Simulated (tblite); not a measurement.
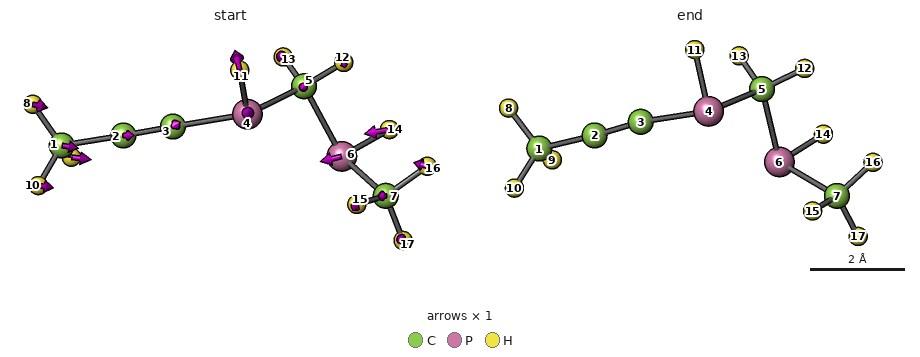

The structure of C5H10P2 before (left) and after (right) a relaxation, at one scale. The purple arrows give the displacements, at their true length.

Style: ball-and-stick. Shown at a tilt.

Theory: GFN2-xTB geometry optimisation, gas phase (tblite). 

Summarise the run.

Answer. After 132 geometry steps the energy has fallen by 28.3 kcal/mol. The atom that moves furthest after the best rigid fit is H11 (0.61 Å). By element the largest moves are H 0.61 Å, P 0.50 Å, C 0.38 Å. Some distances before and after: P6–H14 1.469 → 1.404 Å, P4–H11 1.472 → 1.407 Å, C3–P4 1.815 → 1.758 Å, C1–C2 1.482 → 1.444 Å. Among the angles between lasting bonds that change: C5–P4–H11 112.4° → 95.0°, C3–P4–H11 109.7° → 95.2°, C3–P4–C5 109.0° → 97.6°.
